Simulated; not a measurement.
# Sensitivity of the G0W0 gap of Ga6AsP5 (zincblende [001] superlattice)

A base run on Ga6AsP5 (zincblende [001] superlattice), then changed inputs.

Main program and level: unnamed code; G0W0 on PBEsol, plane waves, PAW; PAW set soft_1.

## 1. The structure

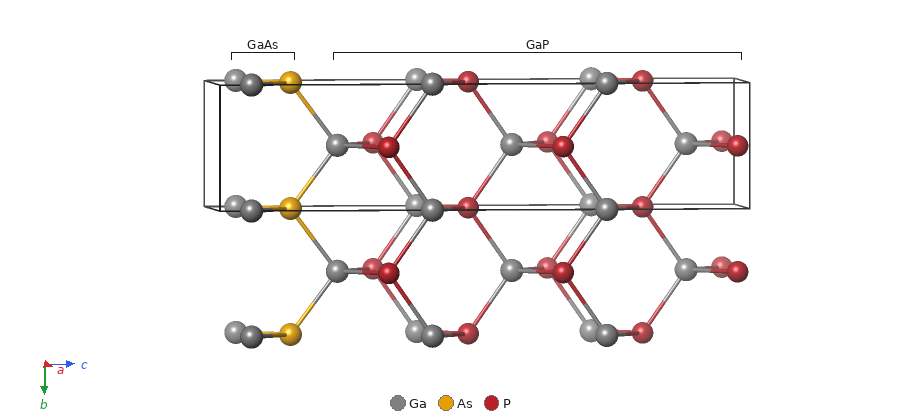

Start, viewed from the side, with the c axis across the page; gallium grey, arsenic orange, phosphorus red. 1×2×1 cells are drawn. Some periodic images of atoms are drawn too.

The cell holds 12 atoms: 6 Ga, 1 As and 5 P. Its edges and angles: a = 3.874 Å, b = 3.874 Å, c = 16.404 Å, α = 90.0°, β = 90.0°, γ = 90.0°. It derives from GaAs. Regions: GaAs, 2 atoms (1 Ga and 1 As); GaP, 10 atoms (5 Ga and 5 P). The structure's axis is c.

The structure was relaxed with PBEsol. The runs that relaxed it are not among those shown.

## 2. The base run: 4×4×2 mesh, 1027 empty bands, screening to 150 eV, PAW set soft_1 files

Now the one-shot GW correction: screening in the RPA, then the self-energy of the levels asked for. This step takes PAW set soft_1 files.

Contents of input.yaml:

```yaml
crystal:
  lattice:
    - [3.8743988236, 0.0, 0.0]
    - [0.0, 3.8743988236, 0.0]
    - [0.0, 0.0, 16.4043047053]
  atoms:
    - { symbol: Ga, position: [0.0, 0.0, 0.0412541376] }
    - { symbol: As, position: [0.5, 0.0, 0.1296876506] }
    - { symbol: Ga, position: [0.5, 0.5, 0.2181211637] }
    - { symbol: P, position: [0.0, 0.5, 0.300410162] }
    - { symbol: Ga, position: [0.0, 0.0, 0.3828148675] }
    - { symbol: P, position: [0.5, 0.0, 0.4651022242] }
    - { symbol: Ga, position: [0.5, 0.5, 0.5473946758] }
    - { symbol: P, position: [0.0, 0.5, 0.6296876506] }
    - { symbol: Ga, position: [0.0, 0.0, 0.7119806254] }
    - { symbol: P, position: [0.5, 0.0, 0.794273077] }
    - { symbol: Ga, position: [0.5, 0.5, 0.8765604337] }
    - { symbol: P, position: [0.0, 0.5, 0.9589651392] }
kpoints:
  mp_grid: { grid: [4, 4, 2] }
hamiltonian:
  xc: pbesol
  pseudopotentials: { kind: paw, paw: { folder: soft_1 }, xc_functional: pbe }
scf:
  occupations: { method: fixed }
gw:
  n_empty_bands: 1027
  ecut_chi: 150.0
  qp_bands: [v4, c4]
  qp_kpoints: band_edges
  screening: { model: contour_deformation }
```

Started as:

```
$ dft run input.yaml --threads 2 --pin off --max-ram 73728MiB --backend cuda --events-out ev --progress --plain --runs-dir out --devices 1 --max-vram 13GiB
```

Numbers of over 12 decimals in the logs are rounded to 6 here.

The log of the run:

```text
GPUs: using 1 of 1 available (devices: 1).
Engine: dft, x86_64-unknown-linux-gnu
Pseudopotentials: kind: paw
Pseudopotential: Ga, paw, valence charge 13, recommended cutoff 420 eV (normal), soft_1/Ga.paw
Pseudopotential: As, paw, valence charge 15, recommended cutoff 420 eV (normal), soft_1/As.paw
Pseudopotential: P, paw, valence charge 5, recommended cutoff 420 eV (normal), soft_1/P.paw
Functional definition: PBEsol
  exchange = pbesol_x
  correlation = pbesol_c
device memory: the entry about to start is reckoned to put 3.0 GiB on a device that reports 61.4 GiB free (of which the cap on the GPU budget leaves the run 13.0 GiB)
GPU FFT provider: cuFFT
GPU libraries: cuBLAS 13.8.2, cuFFT 12.4.0, cuSOLVER 12.3.4
Crystal: 12 atoms, lattice volume = 246.244 Å³
Basis set: ecut = 420 eV, 4847 PW (Γ)
Bands: 71, of which v1, the nominal top of the filled ones, is band 59 counted from 1 (58 counted from 0)
Symmetry: 8 space group operations
Space group: P-4m2 (ITA 115), of the structure as read, at distance tolerance 6.3e-5 Å
k-points: 12 of 32
Non-local potential: Ga, projectors of the file, l = 0: 2, l = 1: 2, l = 2: 3, l = 3: 1
Non-local potential: As, projectors of the file, l = 0: 2, l = 1: 2, l = 2: 3, l = 3: 1
Non-local potential: P, projectors of the file, l = 0: 2, l = 1: 2, l = 2: 1
PAW form: soft (Blöchl's): semilocal exchange-correlation on the pseudo side does not see the compensation charge
PAW frozen core: Ga, regenerated for the run's functional, and the local potential with it (the file was generated under x = pbe(κ = 0.804, μ = 0.219515), c = pbe(β = 0.066725))
PAW frozen core: As, regenerated for the run's functional, and the local potential with it (the file was generated under x = pbe(κ = 0.804, μ = 0.219515), c = pbe(β = 0.066725))
PAW frozen core: P, regenerated for the run's functional, and the local potential with it (the file was generated under x = pbe(κ = 0.804, μ = 0.219515), c = pbe(β = 0.066725))
PAW one-centre angular grid: Ga, 590 points (default); XC on 64 Gauss nodes
PAW one-centre angular grid: As, 590 points (default); XC on 64 Gauss nodes
PAW one-centre angular grid: P, 110 points (default); XC on 64 Gauss nodes
Initial density: superposition of atomic densities (chi_scale 0.1, normalization cell, long waves kept (reshape's long-wave potential 0.44 eV rms))
Initial wavefunctions: pseudopotential atomic-orbital guess
GPU buffer pool allocated for 87480 grid points (all kernels)
GPU transforms: local potential and band sums: pruned to the plane-wave sphere, on 25×25×120
Functional: x = pbesol(κ = 0.804, μ = 0.123457), c = pbesol(β = 0.046)
SCF iter   1: F=—  HF=-30977.967209 eV  |F-HF|=—  |Δ(HF+E_count)|=         —  Δρ=4.53e-2  dr2=5.14e0  ethr=3.10e-3  ⟨swp⟩=5.7  Hψ=2924  notcnv=0  defer=93
[...]
E_vxc        = -716.732401  (∫ρ·V_xc dr)
  E_paw        = -16402.774264  (= ΣΔE_a)
  E_vpaw       = -2600.001378  (= ΣTr[D̂ρ^β])
  E_aug_tail   = -0.001381  (compensation charges beyond the density's cutoff)
  E_ewald      = -8776.703853
  E_core_change = 6.374786  (= ΣΔE_core)
  E_smearing   = -0.000000  (= −TS)
  E_closure    = 0.000000  (closes the sum)
  Σ components = -30976.823896   (vs F -30976.823896, Δ=0.00e0)
--- Band table (eV; the first three rows and the last of 12) ---
  k-point 0: bands = [... 55 lower, 6.2807, 7.2080, 7.2424, 7.2424, 8.6244, 8.7195, 8.7243, 8.8153, ... 8 higher]
  k-point 1: bands = [... 55 lower, 6.7837, 6.7837, 7.0020, 7.0020, 8.5894, 8.5930, 9.1209, 9.1364, ... 8 higher]
  k-point 2: bands = [... 55 lower, 6.3749, 6.3874, 6.4320, 6.9941, 9.1519, 9.2300, 9.2738, 9.5929, ... 8 higher]
  k-point 11: bands = [... 55 lower, 4.2566, 4.2600, 4.2600, 4.3638, 9.0749, 9.2213, 9.2416, 9.3792, ... 8 higher]
--- G₀W₀: contour deformation, 7 samples at zero and on the imaginary axis and 1 off it, 32 q-points, 1027 empty bands' worth ---
  eigenvalues of the whole cell's RPA ε∞ on this k-mesh (on a slab, of 1 + 4πα/V) = 11.6223, 15.0572, 15.0572; static W/v taken at q = 0 is 0.061833
  bands read: the sum over 1086 bands ends inside a degenerate multiplet in 2 slots, whose members it reads at an even weight; the widest, k=1: bands 1086 to 1087 (counted from 1) at 1/2 each
  gw.qp_kpoints: band_edges: 8 of 12 stored k-points solved, in 1 pass; an edge of the gap read off the rows below is read off those points alone
    valence top: of the k-points left out ik 6 came nearest to being solved in a further pass, in band 59 (counted from 1, as in the quasiparticle table): it holds the edge there only if its correction is more favourable than any solved in that band by at least 1.169 eV; those differ by 0.053 eV
    conduction bottom: of the k-points left out ik 6 came nearest to being solved in a further pass, in band 60 (counted from 1, as in the quasiparticle table): it holds the edge there only if its correction is more favourable than any solved in that band by at least 0.662 eV; those differ by 0.190 eV
    ik  band        ε_KS         Σx   Σc(E_QP)       V_xc       Z   E_QP_lin       E_QP  E_QP is
     0    56      6.2807   -16.4172     1.4673   -14.3741  0.7606     5.7000     5.7050  root
     0    57      7.2080   -16.8064     0.8578   -15.4214  0.7682     6.6781     6.6808  root
     0    58      7.2424   -17.1274     1.1489   -15.4187  0.7669     6.6791     6.6827  root
     0    59      7.2424   -17.1274     1.1489   -15.4187  0.7669     6.6791     6.6827  root
     0    60      8.6244    -6.9396    -3.8994   -10.9231  0.7887     8.7085     8.7084  root
     0    61      8.7195    -7.5388    -3.9757   -11.6724  0.7837     8.8777     8.8774  root
     0    62      8.7243    -9.6170    -4.0140   -13.8723  0.7807     8.9663     8.9656  root
     0    63      8.8153    -8.8234    -4.0044   -13.0494  0.7843     9.0375     9.0370  root
[...]
11    60      9.0749    -7.3235    -3.8375   -11.2360  0.7887     9.1499     9.1498  root
    11    61      9.2213    -7.1716    -3.8894   -11.1275  0.7872     9.2878     9.2878  root
    11    62      9.2416    -7.2339    -3.8816   -11.1811  0.7876     9.3072     9.3071  root
    11    63      9.3792    -7.1035    -3.8908   -11.0445  0.7882     9.4295     9.4294  root
[key lines of the parts left out:]
SCF converged after 10 iterations
Free energy (F): -30976.823896 eV
Fermi energy:    7.242418 eV
```

Wall time 98 s (1 × NVIDIA H100 80GB HBM3 (shared by 6 runs) with 2 threads of AMD EPYC 7R13 (Zen 3), shared host); peak memory 4.3 GiB; 2.6 min of CPU time.

This step gave:

| Quantity | Value |
| --- | --- |
| bands summed | 1086 |
| RPA ε∞ on this mesh (eigenvalues) | 11.62, 15.06, 15.06 |
| plane waves in the screening matrix | 1029 |
| q-points in the mesh | 32 |
| G0W0 gap on the mesh | 1.969 eV |
| k of the valence top | 0, 0, 0 |
| k of the conduction bottom | -0.5, -0.5, 0 |
| starting gap on the mesh | 1.347 eV |
| Z at the valence top | 0.7669 |
| Z at the conduction bottom | 0.7932 |
| least direct G0W0 gap on the computed points | 2.026 eV |

The gap on the mesh goes from 1.35 eV to 1.97 eV, a correction of +0.62 eV. Between the two edge states, bare exchange in place of the xc potential would open the gap by 5.50 eV, and correlation takes back 4.88 eV.

## 3. Variant: coarser q mesh

Edit input.yaml of step 2 so:

```diff
@@ -26,4 +26,4 @@
 gw:
-  n_empty_bands: 1027
-  ecut_chi: 150.0
+  n_empty_bands: 559
+  ecut_chi: 100
   qp_bands: [v4, c4]
@@ -31 +31,2 @@
   screening: { model: contour_deformation }
+  q_mesh: [2, 2, 1]
```

The log of the run:

```text
GPUs: using 1 of 1 available (devices: 1).
[...]
GPU FFT provider: cuFFT
GPU libraries: cuBLAS 13.8.2, cuFFT 12.4.0, cuSOLVER 12.3.4
Crystal: 12 atoms, lattice volume = 246.244 Å³
Basis set: ecut = 420 eV, 4847 PW (Γ)
Bands: 71, of which v1, the nominal top of the filled ones, is band 59 counted from 1 (58 counted from 0)
[... 1 set-up line as in the run before ...]
[...]
k-points: 12 of 32
[...]
GPU buffer pool allocated for 87480 grid points (all kernels)
[...]
SCF iter   1: F=—  HF=-30977.967209 eV  |F-HF|=—  |Δ(HF+E_count)|=         —  Δρ=4.53e-2  dr2=5.14e0  ethr=3.10e-3  ⟨swp⟩=5.7  Hψ=2924  notcnv=0  defer=93
[...]
SCF iter  10: F=-30976.823896 eV  HF=-30976.823896 eV  |F-HF|=5.59e-8  |Δ(HF+E_count)|=   3.09e-7  Δρ=4.22e-6  dr2=4.12e-8  ethr=8.47e-11  ⟨swp⟩=12.8  Hψ=3811  notcnv=0
SCF 1 converged in 10 iterations: F = -30976.823896 eV  dr2 = 4.12e-8
[...]
NSCF: frozen V_eff on 12 k-points
[...]
G₀W₀ screening: q 1/3
[... further progress lines ...]
SCF converged after 10 iterations
Free energy (F): -30976.823896 eV
[...]
Internal energy: -30976.823896 eV  (E = F + TS)
E sigma→0 (E₀):  -30976.823896 eV
Fermi energy:    7.242418 eV
[...]
--- Band table (eV; the first three rows and the last of 12) ---
  k-point 0: bands = [... 55 lower, 6.2807, 7.2080, 7.2424, 7.2424, 8.6244, 8.7195, 8.7243, 8.8153, ... 8 higher]
  k-point 1: bands = [... 55 lower, 6.7837, 6.7837, 7.0020, 7.0020, 8.5894, 8.5930, 9.1209, 9.1364, ... 8 higher]
  k-point 2: bands = [... 55 lower, 6.3749, 6.3874, 6.4320, 6.9941, 9.1519, 9.2300, 9.2738, 9.5929, ... 8 higher]
  k-point 11: bands = [... 55 lower, 4.2566, 4.2600, 4.2600, 4.3638, 9.0749, 9.2213, 9.2416, 9.3792, ... 8 higher]
[...]
0    56      6.2807   -17.0453     2.1669   -14.3741  0.7502     5.7720     5.7766  root
     0    57      7.2080   -16.8466     1.0941   -15.4214  0.7646     6.8757     6.8769  root
     0    58      7.2424   -17.7754     1.8620   -15.4187  0.7589     6.7441     6.7477  root
     0    59      7.2424   -17.7754     1.8620   -15.4187  0.7589     6.7441     6.7477  root
     0    60      8.6244    -6.3334    -4.3865   -10.9231  0.7770     8.8282     8.8276  root
     0    61      8.7195    -6.8134    -4.5559   -11.6724  0.7707     9.0241     9.0226  root
     0    62      8.7243    -9.1219    -4.3574   -13.8723  0.7703     9.1197     9.1174  root
     0    63      8.8153    -8.2479    -4.4275   -13.0494  0.7729     9.1914     9.1893  root
[...]
11    60      9.0749    -7.2755    -3.8559   -11.2360  0.7837     9.1796     9.1794  root
    11    61      9.2213    -7.1127    -3.9205   -11.1275  0.7823     9.3158     9.3156  root
    11    62      9.2416    -7.1792    -3.9082   -11.1811  0.7828     9.3353     9.3352  root
    11    63      9.3792    -7.0189    -3.9476   -11.0445  0.7829     9.4573     9.4572  root
```

The job ended after 19 s (1 × NVIDIA H100 80GB HBM3 (shared by 6 runs) with 2 threads; peak memory 2.1 GiB; 21 s of CPU time).

Against the base:

| setting | base | variant |
| --- | --- | --- |
| empty bands | 1027 | 559 |
| screening cutoff (eV) | 150.0 | 100 |
| q mesh | - | [2, 2, 1] |

| quantity | variant | base |
| --- | --- | --- |
| starting gap on the mesh | 1.347 | 1.347 |
| G0W0 gap on the mesh | 1.798 | 1.969 |
| least direct G0W0 gap on the computed points | 1.951 | 2.026 |
| Z at the valence top | 0.765 | 0.767 |
| Z at the conduction bottom | 0.787 | 0.793 |

## 4. What came out

| Item | Value |
| --- | --- |
| base | 1.97 eV, 98 s |
| coarser q mesh | 1.80 eV, 19 s |

What this shows: Coarser q mesh: the gap moves by −0.17 eV and the time by a factor of 0.20; such settings are too crude to quote. The variant differs from the base in empty bands, screening cutoff and q mesh together, so the change can't be laid to one of them. All runs here use a coarse mesh and modest cutoffs; they test settings and are not final values. The 4×4×2 mesh is coarse for this cell (its supercell is 15 Å along the shortest edge). The RPA ε∞ on it, from the PBEsol start, is 11.62 and 15.06; such meshes misread the long-range screening, most where the gap is narrow. The many-body steps are scalar-relativistic: spin-orbit coupling is not in them.

[Paths, hosts, dates, memory and timing lines, banners, echoed tables and standing remarks are left out of the program output.]

[Logs are printed without paths, hosts, clocks, repeated set-up lines and the standing remarks that a program may print on its own settings, such as how far it seeks lower states.]

[Runs of the session that timed out or met a known fault of the program may be left out.]

[Cells called generated may have been cut or substituted from an entry of the Crystallography Open Database or the Materials Project.]

[Hosts, paths, dates, database ids (printed as entryN), source tags and the programs' standing remarks are cut or masked in the printed files.]
